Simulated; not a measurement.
NbSeS (slab)

The calculation's input:

```
crystal:
  lattice:
    - [3.3773691823, 0.0, 0.0]
    - [-1.6886845911, 2.9248875098, 0.0]
    - [0.0, 0.0, 23.9854218365]
  atoms:
    - { symbol: Nb, position: [0.0, 0.0, 0.2599462317] }
    - { symbol: S, position: [0.3333333333, 0.6666666667, 0.3228090367] }
    - { symbol: Se, position: [0.3333333333, 0.6666666667, 0.1876139611] }
    - { symbol: Nb, position: [0.3333333333, 0.6666666667, 0.5402294372] }
    - { symbol: S, position: [0.6666666667, 1.3333333333, 0.6030922422] }
    - { symbol: Se, position: [0.6666666667, 1.3333333333, 0.4678971667] }
basis:
  ecutwfc: 420
kpoints:
  mp_grid: { grid: [12, 12, 1] }
hamiltonian:
  xc: pbe
  dispersion: d3bj
scf:
  occupations: { method: gaussian, width: 0.1 }
output:
  forces: true
  eigenvalues: true
  write_density: true
  write_potential: true
  elf: true
  volumetric_format: npy
efield:
  axis: 3
  dipole_correction: true
  ramp_width: 0.04
```

Command:

```sh
dft run input.yaml --threads 1 --pin off --max-ram 3072MiB --backend cpu --events-out ev --progress --plain --runs-dir out
```

Method: DFT PBE+D3(BJ), scalar-relativistic, plane waves, PAW.

The density is the valence pseudo-density of a PAW calculation; it isn't the true density close to the nuclei.

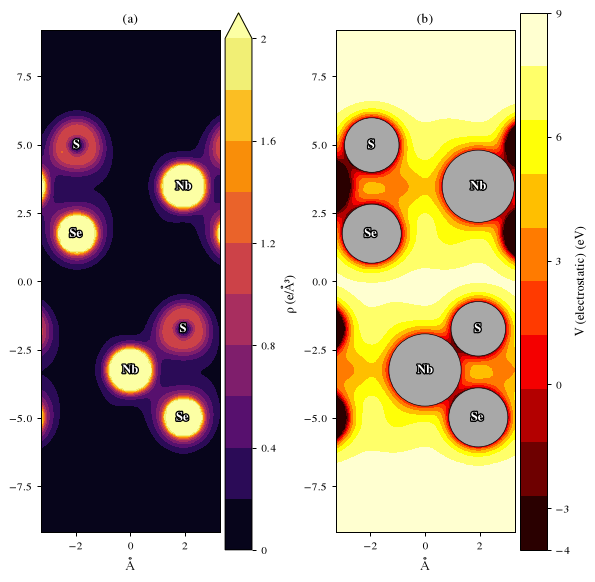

Figure 1. (a) valence electron density; (b) electrostatic potential energy of an electron on the (110) plane of the calculation cell, a cut from vacuum to vacuum. Grey discs cover the atomic cores in the potential map.

What do the fields say about this system?

Atoms in the plane: Nb, S and Se. Nb–S (2.46 Å): the density is about 0.53 e/Å³ at the midpoint. Nb–Se (2.61 Å): ρ at the midpoint is about 0.46 e/Å³. The density dies away to nearly zero in the vacuum. Outside the cores the potential energy rises away from the atoms and is highest in the vacuum; its zero is arbitrary.

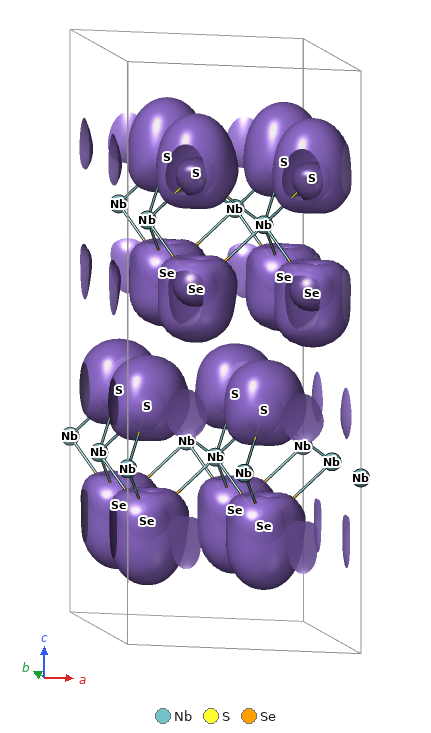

Figure 2. Isosurface of the electron localisation function at 0.7 (purple), seen at an oblique angle. Core shells and regions of very low density are left out. Sticks mark near contacts.

What do the ELF domains correspond to?

At this value the surface marks out two regions wrapped around S (the valence shell of each) and two regions wrapped around Se (the valence shell of each), counted in one cell of 6 atoms. Counts are for one cell; the picture repeats the cell along the surface. Profiles from the grid: Nb–S (2.46 Å): the ELF peaks at about 0.85 in the valence shell of S, 0.8 Å from its nucleus, and is about 0.40 at the midpoint. Nb–Se (2.61 Å): the ELF is about 0.50 at the midpoint.

Does the calculation give a band gap?

It is metallic or semimetallic at this level of theory: no gap opens.

Cost: the PBE+D3(BJ) single point behind this (6 atoms in its input) took 8.6 s of wall time on one thread of AMD EPYC 9R45 (Zen 5), with a peak memory of 0.55 GiB. The host was shared with other jobs. The program was a development build.
